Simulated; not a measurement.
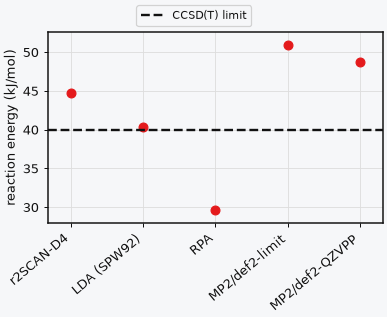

Electronic reaction energy of C₃H₈SSi (CS[SiH]1CC1) + H₂ ([H][H]) → C₂H₆Si (C1C[SiH2]1) + CH₄S (CS) (SMILES in brackets) at several levels (functionals in def2-TZVPP unless a basis is named), isolated molecules at PBE0-D4 triple-zeta geometries, minima by their frequencies, no zero-point or thermal terms. The line is frozen-core CCSD(T) at the basis limit (MP2 extrapolated from triple and quadruple zeta, plus CCSD(T) less MP2 in a smaller set). RPA holds a correlation term that converges slowly with the basis, so part of the distance to the limit is basis error. The distance of MP2/def2-QZVPP to the limit includes basis error. The limit lies 4.9 kJ/mol from CCSD(T)/def2-TZVPP, so the line itself is uncertain by a part of that.

What do zero-point energy and temperature add?

Answer. Zero-point change 11.1 kJ/mol; at 298.15 K and 1 bar the CCSD(T) limit plus thermal terms gives an enthalpy of reaction of 45.5 and a free energy of 36.5 kJ/mol (harmonic PBE0-D4 modes, ideal gas).

Give the values.

Answer.
```csv
level,kJ/mol,less CCSD(T) limit
r2SCAN-D4,44.7,4.8
LDA (SPW92),40.3,0.3
RPA,29.6,−10.4
MP2/def2-limit,50.9,11.0
MP2/def2-QZVPP,48.8,8.8
CCSD(T) limit,40.0,0.0
```

Known limits of this run: one conformer of each flexible molecule.
